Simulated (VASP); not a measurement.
# Run report: Sb2Se3, geometry relaxation (part 1 of 5)

Sb2Se3 (P-6m2, 5 atoms in the cell), computed with Kohn-Sham DFT of a periodic cell, PBE, VASP PAW PBE potentials, recommended, no spin polarisation (VASP 6.6.1).

The structure was built on a prototype by a generator; it need not be a known phase. The run did not end well.

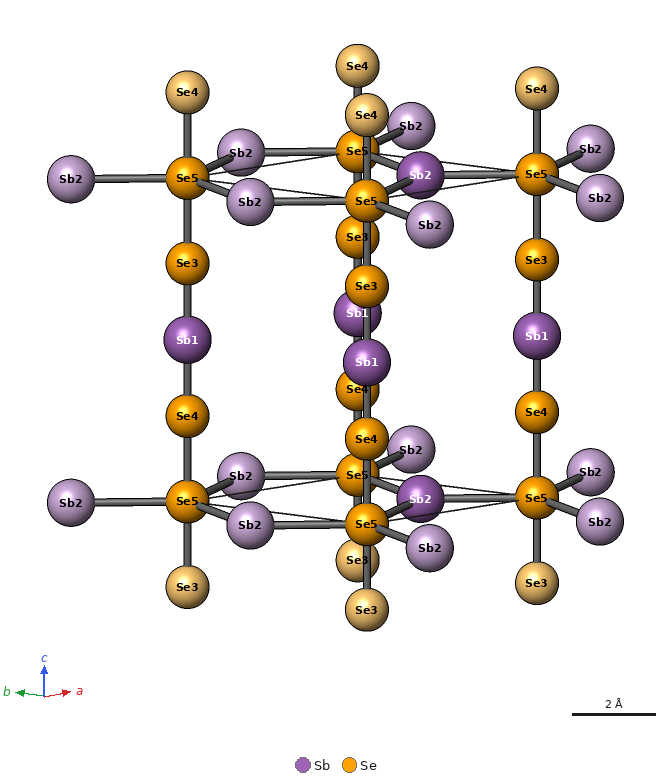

Fig. 1: The structure as given in the input (ball-and-stick view of the cell of the calculation, seen at an oblique angle; neighbours outside the cell are drawn fainter; atoms are numbered from 1 in the order of the input).

INCAR
```
ALGO = Fast
EDIFF = 1E-4
EDIFFG = -0.08
ENCUT = 520
GGA = PE
IBRION = 2
ISIF = 3
ISMEAR = 0
KPAR = 2
LASPH = True
LCHARG = False
LREAL = False
LWAVE = False
NELM = 60
NSW = 24
PREC = Normal
SIGMA = 0.15
```

KPOINTS
```
k-points
0
Gamma
  3 3 2
```

POSCAR
```
Sb2Se3
1.0
    4.8721394700      0.0000000000      0.0000000000
   -2.4360697400      4.2193965500      0.0000000000
    0.0000000000      0.0000000000      8.0482880800
Sb Se
2 3
Direct
    0.0000000000      0.0000000000      0.5000000000
    0.6666666700      0.3333333300      0.0000000000
    0.0000000000      0.0000000000      0.7357271100
    0.0000000000      0.0000000000      0.2642728900
    0.0000000000      0.0000000000      0.0000000000
```

Run on 2 threads of Intel Xeon (Sapphire Rapids), 176 GiB of memory available, shared host.

Command:
```bash
cat potpaw_PBE.64/Sb/POTCAR potpaw_PBE.64/Se/POTCAR > POTCAR
mpirun -np 2 vasp_std > vasp.out
```

OSZICAR
```
N       E                     dE             d eps       ncg     rms          rms(c)
DAV:   1     0.194004871338E+03    0.19400E+03   -0.10623E+04   216   0.126E+03
DAV:   2     0.126238214239E+02   -0.18138E+03   -0.17901E+03   296   0.219E+02
DAV:   3    -0.315035271506E+01   -0.15774E+02   -0.15481E+02   254   0.707E+01
DAV:   4    -0.351859710496E+01   -0.36824E+00   -0.36507E+00   268   0.119E+01
DAV:   5    -0.352849031329E+01   -0.98932E-02   -0.98822E-02   274   0.176E+00    0.177E+01
RMM:   6    -0.287540237774E+01    0.65309E+00   -0.57003E-01   216   0.342E+00    0.106E+01
RMM:   7    -0.273526712309E+01    0.14014E+00   -0.89376E-01   222   0.434E+00    0.124E+00
RMM:   8    -0.272610597917E+01    0.91611E-02   -0.70522E-02   224   0.169E+00    0.382E-01
RMM:   9    -0.272496841793E+01    0.11376E-02   -0.19146E-02   228   0.749E-01    0.126E-01
RMM:  10    -0.272493670523E+01    0.31713E-04   -0.19868E-03   227   0.280E-01    0.559E-02
RMM:  11    -0.272503454995E+01   -0.97845E-04   -0.51382E-04   175   0.139E-01
   1 F= -.27250345E+01 E0= -.26937570E+01  d E =-.272503E+01
       N       E                     dE             d eps       ncg     rms          rms(c)
DAV:   1    -0.212411758335E+03   -0.20969E+03   -0.28622E+03   322   0.219E+02    0.880E+01
RMM:   2    -0.492545614815E+02    0.16316E+03   -0.34426E+02   244   0.920E+01    0.280E+01
RMM:   3     0.982388075977E+01    0.59078E+02   -0.15878E+02   267   0.556E+01    0.317E+01
RMM:   4     0.111022066617E+02    0.12783E+01   -0.91737E+01   288   0.351E+01    0.244E+01
RMM:   5     0.922877589231E+01   -0.18734E+01   -0.44038E+01   282   0.214E+01    0.178E+01
RMM:   6     0.106254876264E+02    0.13967E+01   -0.20225E+01   276   0.129E+01    0.473E+00
RMM:   7     0.116568204239E+02    0.10313E+01   -0.83751E+00   273   0.944E+00    0.664E+00
RMM:   8     0.118048619422E+02    0.14804E+00   -0.18303E+00   316   0.552E+00    0.485E+00
RMM:   9     0.120169823310E+02    0.21212E+00   -0.15578E+00   287   0.491E+00    0.269E+00
RMM:  10     0.118965047139E+02   -0.12048E+00   -0.76353E-01   277   0.456E+00    0.281E+00
RMM:  11     0.119326536257E+02    0.36149E-01    0.20927E-01   303   0.300E+00    0.141E+00
RMM:  12     0.119311286298E+02   -0.15250E-02   -0.52526E-01   292   0.253E+00    0.594E-01
RMM:  13     0.119180110888E+02   -0.13118E-01   -0.18296E-01   312   0.204E+00    0.590E-01
RMM:  14     0.118729647830E+02   -0.45046E-01   -0.78965E-02   285   0.207E+00    0.578E-01
RMM:  15     0.118793774660E+02    0.64127E-02   -0.14008E-01   317   0.179E+00    0.572E-01
RMM:  16     0.118745413330E+02   -0.48361E-02   -0.80734E-02   317   0.156E+00    0.589E-01
RMM:  17     0.118731391846E+02   -0.14021E-02   -0.20151E-01   316   0.152E+00    0.482E-01
RMM:  18     0.118677870641E+02   -0.53521E-02   -0.66846E-02   300   0.143E+00    0.513E-01
RMM:  19     0.118601157472E+02   -0.76713E-02   -0.95722E-02   284   0.135E+00    0.614E-01
RMM:  20     0.118544544013E+02   -0.56613E-02   -0.92944E-02   273   0.129E+00    0.639E-01
RMM:  21     0.118457059866E+02   -0.87484E-02   -0.10074E-01   278   0.126E+00    0.690E-01
RMM:  22     0.118398998614E+02   -0.58061E-02   -0.65415E-02   278   0.123E+00    0.737E-01
RMM:  23     0.118239715093E+02   -0.15928E-01   -0.14042E-01   314   0.124E+00    0.820E-01
RMM:  24     0.118354205204E+02    0.11449E-01   -0.22004E-03   333   0.127E+00    0.752E-01
RMM:  25     0.117868178553E+02   -0.48603E-01   -0.29945E-01   354   0.152E+00    0.108E+00
RMM:  26     0.118100141874E+02    0.23196E-01    0.73765E-02   339   0.130E+00    0.952E-01
RMM:  27     0.117984766389E+02   -0.11538E-01   -0.10859E-01   284   0.115E+00    0.105E+00
RMM:  28     0.117968112890E+02   -0.16653E-02   -0.32674E-02   255   0.107E+00    0.108E+00
RMM:  29     0.117976867875E+02    0.87550E-03   -0.46111E-02   271   0.106E+00    0.110E+00
RMM:  30     0.117951040953E+02   -0.25827E-02   -0.55987E-02   251   0.103E+00    0.110E+00
RMM:  31     0.117920200073E+02   -0.30841E-02   -0.41720E-02   222   0.999E-01    0.115E+00
RMM:  32     0.117871714784E+02   -0.48485E-02   -0.56992E-02   225   0.980E-01    0.118E+00
RMM:  33     0.117833319350E+02   -0.38395E-02   -0.56772E-02   208   0.960E-01    0.121E+00
RMM:  34     0.117819615360E+02   -0.13704E-02   -0.30245E-02   204   0.942E-01    0.123E+00
RMM:  35     0.117781537363E+02   -0.38078E-02   -0.55581E-02   206   0.927E-01    0.126E+00
RMM:  36     0.117770887823E+02   -0.10650E-02   -0.44457E-02   228   0.919E-01    0.127E+00
RMM:  37     0.117791665048E+02    0.20777E-02   -0.40540E-02   288   0.955E-01    0.126E+00
RMM:  38     0.117795618598E+02    0.39535E-03   -0.62117E-02   301   0.938E-01    0.125E+00
RMM:  39     0.117788544895E+02   -0.70737E-03   -0.39930E-02   259   0.891E-01    0.127E+00
RMM:  40     0.117748653349E+02   -0.39892E-02   -0.62613E-02   250   0.866E-01    0.129E+00
RMM:  41     0.117714696251E+02   -0.33957E-02   -0.45512E-02   250   0.857E-01    0.130E+00
RMM:  42     0.117662145405E+02   -0.52551E-02   -0.58624E-02   241   0.833E-01    0.133E+00
RMM:  43     0.117617699197E+02   -0.44446E-02   -0.52102E-02   208   0.816E-01    0.136E+00
RMM:  44     0.117596438573E+02   -0.21261E-02   -0.53950E-02   212   0.806E-01    0.137E+00
RMM:  45     0.117531170713E+02   -0.65268E-02   -0.57277E-02   231   0.808E-01    0.140E+00
RMM:  46     0.117496103563E+02   -0.35067E-02   -0.53115E-02   222   0.786E-01    0.142E+00
RMM:  47     0.117450110789E+02   -0.45993E-02   -0.58934E-02   216   0.774E-01    0.145E+00
RMM:  48     0.117417090636E+02   -0.33020E-02   -0.53186E-02   212   0.764E-01    0.147E+00
RMM:  49     0.117370253736E+02   -0.46837E-02   -0.58243E-02   209   0.756E-01    0.150E+00
RMM:  50     0.117326349447E+02   -0.43904E-02   -0.54672E-02   203   0.746E-01    0.152E+00
RMM:  51     0.117286933739E+02   -0.39416E-02   -0.56369E-02   203   0.740E-01    0.155E+00
RMM:  52     0.117209957877E+02   -0.76976E-02   -0.59848E-02   223   0.742E-01    0.158E+00
RMM:  53     0.117160539545E+02   -0.49418E-02   -0.56597E-02   205   0.728E-01    0.161E+00
RMM:  54     0.117113754414E+02   -0.46785E-02   -0.55618E-02   199   0.719E-01    0.163E+00
RMM:  55     0.117069412170E+02   -0.44342E-02   -0.54755E-02   189   0.711E-01    0.166E+00
RMM:  56     0.117026729097E+02   -0.42683E-02   -0.53261E-02   182   0.703E-01    0.168E+00
RMM:  57     0.117205060846E+02    0.17833E-01   -0.23994E-02   326   0.812E-01    0.163E+00
RMM:  58     0.117175172352E+02   -0.29888E-02   -0.38931E-02   249   0.712E-01    0.164E+00
RMM:  59     0.117166481832E+02   -0.86905E-03   -0.40115E-02   231   0.694E-01    0.166E+00
RMM:  60     0.117177441699E+02    0.10960E-02   -0.36227E-02   243   0.690E-01
   2 F= 0.11717744E+02 E0= 0.11759198E+02  d E =0.144428E+02
       N       E                     dE             d eps       ncg     rms          rms(c)
DAV:   1    -0.357590293591E+02   -0.47476E+02   -0.43506E+02   350   0.206E+01    0.153E+01
RMM:   2    -0.163476211739E+02    0.19411E+02   -0.73691E+01   222   0.349E+01    0.832E+00
RMM:   3    -0.975579897232E+01    0.65918E+01   -0.24442E+01   220   0.186E+01    0.389E+00
RMM:   4    -0.956509376396E+01    0.19071E+00   -0.51307E+00   232   0.865E+00    0.322E+00
RMM:   5    -0.945691742314E+01    0.10818E+00   -0.75515E-01   230   0.453E+00    0.225E+00
RMM:   6    -0.911000547214E+01    0.34691E+00   -0.30834E-01   238   0.402E+00    0.816E-01
RMM:   7    -0.908186699120E+01    0.28138E-01   -0.99512E-02   263   0.208E+00    0.910E-01
RMM:   8    -0.901932815009E+01    0.62539E-01   -0.13464E-01   264   0.182E+00    0.492E-01
RMM:   9    -0.900419351269E+01    0.15135E-01    0.15483E-02   270   0.966E-01    0.412E-01
RMM:  10    -0.899033837354E+01    0.13855E-01   -0.12033E-02   283   0.744E-01    0.277E-01
RMM:  11    -0.898460066236E+01    0.57377E-02   -0.17707E-02   289   0.564E-01    0.129E-01
RMM:  12    -0.899533235406E+01   -0.10732E-01   -0.18295E-02   288   0.533E-01    0.215E-01
RMM:  13    -0.899635967664E+01   -0.10273E-02   -0.15605E-02   256   0.383E-01    0.209E-01
RMM:  14    -0.899928915222E+01   -0.29295E-02   -0.13496E-02   238   0.308E-01    0.220E-01
RMM:  15    -0.899309097680E+01    0.61982E-02   -0.14121E-02   248   0.310E-01    0.150E-01
RMM:  16    -0.899206965118E+01    0.10213E-02   -0.15784E-02   302   0.342E-01    0.145E-01
RMM:  17    -0.899209146549E+01   -0.21814E-04   -0.20332E-03   231   0.235E-01    0.896E-02
RMM:  18    -0.899279398792E+01   -0.70252E-03   -0.84618E-03   228   0.208E-01    0.468E-02
RMM:  19    -0.899284250648E+01   -0.48519E-04   -0.11410E-03   231   0.196E-01    0.267E-02
RMM:  20    -0.899364706427E+01   -0.80456E-03   -0.75783E-03   189   0.163E-01    0.308E-02
RMM:  21    -0.899399512717E+01   -0.34806E-03   -0.35892E-03   153   0.145E-01    0.400E-02
RMM:  22    -0.899440662369E+01   -0.41150E-03   -0.56989E-03   191   0.146E-01    0.228E-02
RMM:  23    -0.899475757080E+01   -0.35095E-03   -0.35871E-03   143   0.127E-01    0.215E-02
RMM:  24    -0.899512909650E+01   -0.37153E-03   -0.37920E-03   156   0.124E-01    0.196E-02
RMM:  25    -0.899542994756E+01   -0.30085E-03   -0.30362E-03   148   0.117E-01    0.205E-02
RMM:  26    -0.899572666840E+01   -0.29672E-03   -0.30450E-03   138   0.111E-01    0.177E-02
RMM:  27    -0.899596762450E+01   -0.24096E-03   -0.24801E-03   125   0.104E-01    0.207E-02
RMM:  28    -0.899622924350E+01   -0.26162E-03   -0.26591E-03   120   0.994E-02    0.207E-02
RMM:  29    -0.899644483035E+01   -0.21559E-03   -0.21269E-03   114   0.950E-02    0.280E-02
RMM:  30    -0.899665916976E+01   -0.21434E-03   -0.22170E-03   119   0.924E-02    0.293E-02
RMM:  31    -0.899682302301E+01   -0.16385E-03   -0.15826E-03   105   0.875E-02    0.360E-02
RMM:  32    -0.899701488231E+01   -0.19186E-03   -0.19375E-03   111   0.849E-02    0.412E-02
RMM:  33    -0.899716109223E+01   -0.14621E-03   -0.14766E-03   112   0.818E-02    0.451E-02
RMM:  34    -0.899732218401E+01   -0.16109E-03   -0.15568E-03   116   0.768E-02    0.499E-02
RMM:  35    -0.899742122930E+01   -0.99045E-04   -0.12120E-03   117   0.738E-02    0.482E-02
RMM:  36    -0.899752444336E+01   -0.10321E-03   -0.11800E-03   125   0.714E-02    0.478E-02
RMM:  37    -0.899761649560E+01   -0.92052E-04   -0.10893E-03   111   0.677E-02    0.470E-02
RMM:  38    -0.899768365639E+01   -0.67161E-04   -0.73263E-04   106   0.651E-02
   3 F= -.89976837E+01 E0= -.89630778E+01  d E =-.627265E+01
       N       E                     dE             d eps       ncg     rms          rms(c)
DAV:   1    -0.187230809240E+02   -0.97255E+01   -0.44808E+01   272   0.169E+01    0.104E+01
RMM:   2    -0.124757890767E+02    0.62473E+01   -0.74152E+00   221   0.934E+00    0.656E+00
RMM:   3    -0.140997589138E+02   -0.16240E+01   -0.60325E+00   225   0.618E+00    0.581E+00
RMM:   4    -0.121700132175E+02    0.19297E+01   -0.87879E-01   232   0.223E+00    0.465E+00
RMM:   5    -0.118196307074E+02    0.35038E+00   -0.19186E-01   250   0.104E+00    0.377E+00
RMM:   6    -0.131861572500E+02   -0.13665E+01   -0.21297E-01   246   0.161E+00    0.618E+00
RMM:   7    -0.124920743059E+02    0.69408E+00   -0.76881E-02   247   0.105E+00    0.626E+00
RMM:   8    -0.121330832970E+02    0.35899E+00   -0.34978E-01   280   0.153E+00    0.403E+00
RMM:   9    -0.120270426109E+02    0.10604E+00   -0.43652E-02   241   0.723E-01    0.373E+00
RMM:  10    -0.122333143738E+02   -0.20627E+00   -0.74713E-02   256   0.720E-01    0.427E+00
RMM:  11    -0.116119881544E+02    0.62133E+00   -0.10807E+00   347   0.323E+00    0.359E+00
RMM:  12    -0.113226925054E+02    0.28930E+00   -0.77156E-02   261   0.101E+00    0.640E-01
RMM:  13    -0.113297095438E+02   -0.70170E-02   -0.61979E-03   226   0.331E-01    0.893E-01
RMM:  14    -0.114423705783E+02   -0.11266E+00   -0.31525E-02   271   0.491E-01    0.241E+00
RMM:  15    -0.113216293650E+02    0.12074E+00   -0.17823E-02   274   0.424E-01    0.118E+00
RMM:  16    -0.113031560294E+02    0.18473E-01   -0.38164E-03   215   0.266E-01    0.767E-01
RMM:  17    -0.112909922703E+02    0.12164E-01   -0.87694E-03   218   0.262E-01    0.414E-01
RMM:  18    -0.112887960176E+02    0.21963E-02   -0.29214E-03   203   0.167E-01    0.183E-01
RMM:  19    -0.112885743392E+02    0.22168E-03   -0.37235E-04   149   0.775E-02    0.871E-02
RMM:  20    -0.112882672154E+02    0.30712E-03   -0.47526E-04   152   0.652E-02    0.685E-02
RMM:  21    -0.112882840691E+02   -0.16854E-04   -0.17248E-04   103   0.402E-02
   4 F= -.11288284E+02 E0= -.11203008E+02  d E =-.856325E+01
       N       E                     dE             d eps       ncg     rms          rms(c)
DAV:   1    -0.146615131394E+02   -0.33732E+01   -0.13425E+02   220   0.560E+01    0.100E+01
RMM:   2    -0.163950285159E+02   -0.17335E+01   -0.66276E+00   216   0.132E+01    0.733E+00
RMM:   3    -0.126122956029E+02    0.37827E+01   -0.10753E+00   217   0.538E+00    0.337E+00
RMM:   4    -0.121742694505E+02    0.43803E+00   -0.58990E-01   217   0.364E+00    0.219E+00
RMM:   5    -0.121601482637E+02    0.14121E-01   -0.25854E-01   235   0.212E+00    0.220E+00
RMM:   6    -0.120750317138E+02    0.85117E-01   -0.14095E-01   223   0.170E+00    0.854E-01
RMM:   7    -0.120768362964E+02   -0.18046E-02   -0.64319E-02   234   0.113E+00    0.414E-01
RMM:   8    -0.120786084503E+02   -0.17722E-02   -0.23517E-02   247   0.519E-01    0.330E-01
RMM:   9    -0.120773695235E+02    0.12389E-02   -0.79798E-03   248   0.286E-01    0.507E-02
RMM:  10    -0.120779850543E+02   -0.61553E-03   -0.58461E-03   192   0.144E-01    0.553E-02
RMM:  11    -0.120782725005E+02   -0.28745E-03   -0.25810E-03   152   0.852E-02    0.530E-02
RMM:  12    -0.120786180922E+02   -0.34559E-03   -0.30846E-03   143   0.676E-02    0.366E-02
RMM:  13    -0.120787539498E+02   -0.13586E-03   -0.15380E-03   129   0.440E-02    0.888E-03
RMM:  14    -0.120789558930E+02   -0.20194E-03   -0.20129E-03   110   0.332E-02    0.629E-03
RMM:  15    -0.120790591359E+02   -0.10324E-03   -0.10323E-03    67   0.254E-02    0.348E-03
RMM:  16    -0.120792024072E+02   -0.14327E-03   -0.14342E-03    49   0.224E-02    0.386E-03
RMM:  17    -0.120792787707E+02   -0.76363E-04   -0.76390E-04    43   0.214E-02
   5 F= -.12079279E+02 E0= -.12012938E+02  d E =-.935424E+01
       N       E                     dE             d eps       ncg     rms          rms(c)
DAV:   1    -0.205037025474E+02   -0.84245E+01   -0.49345E+02   216   0.116E+02    0.258E+01
RMM:   2    -0.154467671045E+02    0.50569E+01   -0.28563E+01   217   0.290E+01    0.883E+00
RMM:   3    -0.141060051992E+02    0.13408E+01   -0.51400E+00   217   0.130E+01    0.653E+00
RMM:   4    -0.128858683322E+02    0.12201E+01   -0.17328E+00   221   0.681E+00    0.493E+00
RMM:   5    -0.128201712941E+02    0.65697E-01   -0.13879E+00   231   0.482E+00    0.327E+00
RMM:   6    -0.126984279860E+02    0.12174E+00   -0.42664E-01   234   0.281E+00    0.134E+00
RMM:   7    -0.126958337156E+02    0.25943E-02   -0.13407E-01   225   0.182E+00    0.525E-01
RMM:   8    -0.126971436869E+02   -0.13100E-02   -0.41322E-02   248   0.882E-01    0.242E-01
RMM:   9    -0.126987745718E+02   -0.16309E-02   -0.12903E-02   243   0.447E-01    0.146E-01
RMM:  10    -0.126996891415E+02   -0.91457E-03   -0.58527E-03   217   0.278E-01    0.433E-02
RMM:  11    -0.127000305005E+02   -0.34136E-03   -0.38136E-03   186   0.145E-01    0.400E-02
RMM:  12    -0.127001586538E+02   -0.12815E-03   -0.13696E-03   134   0.779E-02    0.259E-02
RMM:  13    -0.127002474878E+02   -0.88834E-04   -0.94861E-04   125   0.475E-02
   6 F= -.12700247E+02 E0= -.12657763E+02  d E =-.997521E+01
       N       E                     dE             d eps       ncg     rms          rms(c)
DAV:   1    -0.150190692803E+02   -0.23189E+01   -0.91275E+01   226   0.468E+01    0.703E+00
RMM:   2    -0.182210784924E+02   -0.32020E+01   -0.85800E+00   225   0.134E+01    0.859E+00
RMM:   3    -0.130744522885E+02    0.51466E+01   -0.20833E+00   226   0.602E+00    0.325E+00
RMM:   4    -0.127782884776E+02    0.29616E+00   -0.57173E-01   221   0.336E+00    0.181E+00
RMM:   5    -0.126765371967E+02    0.10175E+00   -0.42680E-01   224   0.288E+00    0.130E+00
RMM:   6    -0.126340273709E+02    0.42510E-01   -0.12642E-01   228   0.148E+00    0.813E-01
RMM:   7    -0.126298703097E+02    0.41571E-02   -0.37104E-02   239   0.632E-01    0.388E-01
RMM:   8    -0.126339742811E+02   -0.41040E-02   -0.15836E-02   234   0.442E-01    0.255E-01
RMM:   9    -0.126331890298E+02    0.78525E-03   -0.88814E-03   234   0.319E-01    0.849E-02
RMM:  10    -0.126336525243E+02   -0.46349E-03   -0.33770E-03   215   0.173E-01    0.382E-02
RMM:  11    -0.126338406180E+02   -0.18809E-03   -0.20404E-03   161   0.832E-02    0.182E-02
RMM:  12    -0.126339233869E+02   -0.82769E-04   -0.69908E-04   126   0.472E-02
   7 F= -.12633923E+02 E0= -.12568609E+02  d E =-.990889E+01
       N       E                     dE             d eps       ncg     rms          rms(c)
DAV:   1    -0.127402115248E+02   -0.10637E+00   -0.29018E+00   238   0.831E+00    0.175E+00
RMM:   2    -0.129651335390E+02   -0.22492E+00   -0.32936E-01   220   0.237E+00    0.243E+00
RMM:   3    -0.126821545582E+02    0.28298E+00   -0.65298E-02   218   0.107E+00    0.444E-01
RMM:   4    -0.126760438435E+02    0.61107E-02   -0.22887E-02   228   0.588E-01    0.312E-01
RMM:   5    -0.126740372822E+02    0.20066E-02   -0.88794E-03   221   0.424E-01    0.216E-01
RMM:   6    -0.126731928045E+02    0.84448E-03   -0.27604E-03   226   0.225E-01    0.112E-01
RMM:   7    -0.126732980043E+02   -0.10520E-03   -0.91711E-04   170   0.112E-01    0.407E-02
RMM:   8    -0.126733361545E+02   -0.38150E-04   -0.26629E-04   132   0.612E-02
   8 F= -.12673336E+02 E0= -.12604342E+02  d E =-.994830E+01
       N       E                     dE             d eps       ncg     rms          rms(c)
DAV:   1    -0.126951049979E+02   -0.21807E-01   -0.37978E-01   224   0.303E+00    0.618E-01
RMM:   2    -0.127281044140E+02   -0.32999E-01   -0.31648E-02   216   0.822E-01    0.113E+00
RMM:   3    -0.126862041027E+02    0.41900E-01   -0.78595E-03   218   0.385E-01    0.219E-01
RMM:   4    -0.126849638107E+02    0.12403E-02   -0.22171E-03   215   0.214E-01    0.918E-02
RMM:   5    -0.126846567107E+02    0.30710E-03   -0.10219E-03   213   0.144E-01    0.645E-02
RMM:   6    -0.126846025582E+02    0.54152E-04   -0.40440E-04   157   0.941E-02
   9 F= -.12684603E+02 E0= -.12615989E+02  d E =-.995957E+01
```

Run time: the PBE cell relaxation behind this (5 atoms in its input) lasted 4.1 min of wall time on 2 MPI ranks of Intel Xeon Platinum 8488C (Sapphire Rapids). The machine was shared, so the time is rough.
